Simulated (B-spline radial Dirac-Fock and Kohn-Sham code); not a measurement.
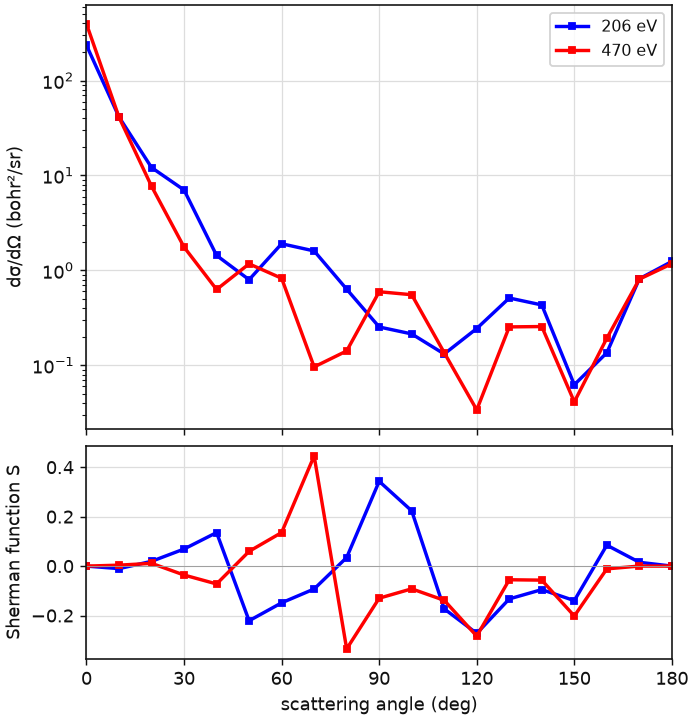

Differential cross section for elastic electron scattering and the Sherman function against angle at 206 eV and 470 eV, computed at the marked angles. It refers to atomic Ac. Level of theory: Dirac partial waves in the static Dirac–Fock field with Furness–McCarthy exchange, no polarisation or absorption; calculated with a B-spline radial code.

Describe what the figure shows.

At 206 eV the cross section is 235 bohr²/sr at 0°, 0.25 at 90° and 1.2 at 180°, with minima near 50°, 110° and 150°; among the marked angles the Sherman function is largest in size at 90° (0.34), though it can peak far more sharply between them at a deep minimum; the integral is 29.0 bohr². At 470 eV the cross section is 395 bohr²/sr at 0°, 0.60 at 90° and 1.2 at 180°, with minima near 40°, 70°, 120° and 150°; among the marked angles the Sherman function is largest in size at 70° (0.45), though it can peak far more sharply between them at a deep minimum; the integral is 23.8 bohr².
